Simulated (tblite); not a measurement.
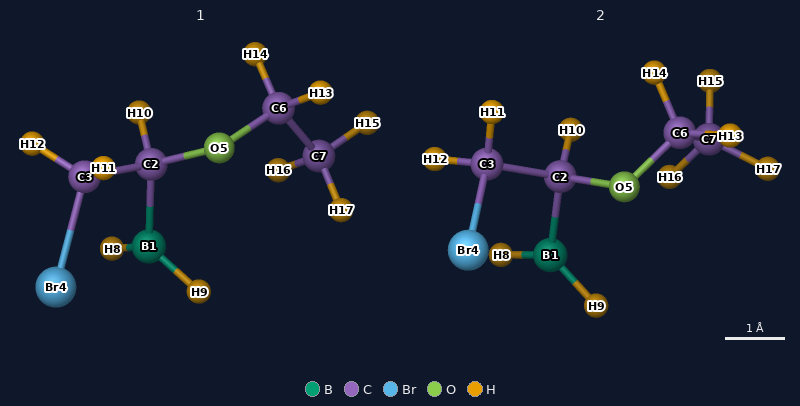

Two geometries of C$_{4}$H$_{10}$BBrO, drawn at one scale. One is the start of a relaxation, the other its converged end. Style: ball-and-stick. Shown from a free direction.

Method: GFN2-xTB geometry optimisation, gas phase in tblite 0.8.0. 

Q: Which of the two is the end point?

A: Structure 1 is the relaxed one. After 128 geometry steps the energy has fallen by 17.3 kcal/mol. The largest move after the best rigid fit is that of Br4, 1.31 Å. Largest moves by element: Br 1.31 Å, H 1.22 Å, O 0.67 Å, C 0.53 Å, B 0.19 Å. Near-neighbour distances that change, for instance: B1–Br4 3.172 → 2.364 Å, C3–Br4 1.925 → 1.967 Å, C6–H13 1.135 → 1.094 Å, C3–H12 1.122 → 1.087 Å. Bond angles that change, for instance: B1–C2–O5 107.3° → 117.4°, C2–O5–C6 106.9° → 114.9°, B1–C2–C3 108.1° → 100.2°. Among other motions, torsion angles change about C2–C3 by about 50°, C6–C7 by about 45°, C2–O5 by about 35°.

The GFN2-xTB geometry optimisation behind this (17 atoms in its input) took 1.5 s of wall time on one thread of Arm Neoverse N1, with a peak memory of 0.18 GiB. The host was shared, so the time is rough.
